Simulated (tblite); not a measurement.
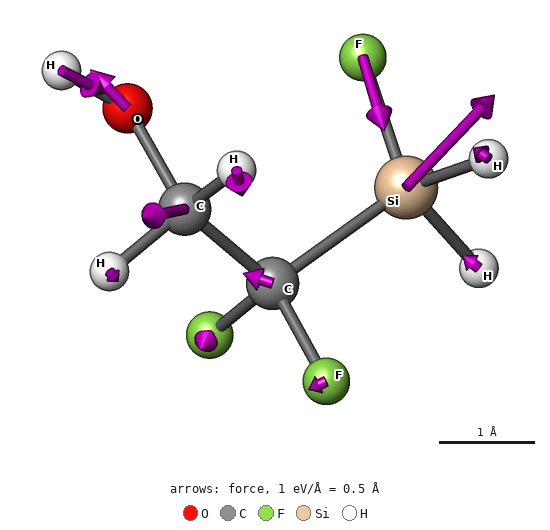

Starting geometry of C$_{2}$H$_{5}$F$_{3}$OSi with the computed forces as purple arrows. A ball-and-stick model, seen at a tilt.

The calculation used tblite, GFN2-xTB geometry optimisation, gas phase. 

Is this structure relaxed? If not, where do the atoms go?

It isn't relaxed: the largest force vector, on the Si atom, is 3.13 eV/Å. The final displacements have little in common with the starting forces (cosine between the two patterns 0.07). After 105 geometry steps the energy has fallen by 56.1 kJ/mol. The atom that moves furthest after the best rigid fit is an H atom (1.46 Å). Largest moves by element: H 1.46 Å, O 1.27 Å, F 0.69 Å, C 0.23 Å, Si 0.16 Å. Among the contacts that change: O–Si 3.176 → 2.651 Å, C–Si 1.850 → 1.937 Å, F–Si 1.676 → 1.607 Å, H–O 0.996 → 0.963 Å. Among the angles between lasting bonds that change: H–Si–H 107.8° → 117.6°, C–Si–F 114.7° → 105.2°, O–C–C 112.2° → 104.4°. Among other motions, groups turn about C–C by about 90°.

The GFN2-xTB geometry optimisation behind this (12 atoms in its input) took 0.91 s (wall time) on one thread of Arm Neoverse N1, with a peak memory of 0.18 GiB. The host was shared, so the time is rough.
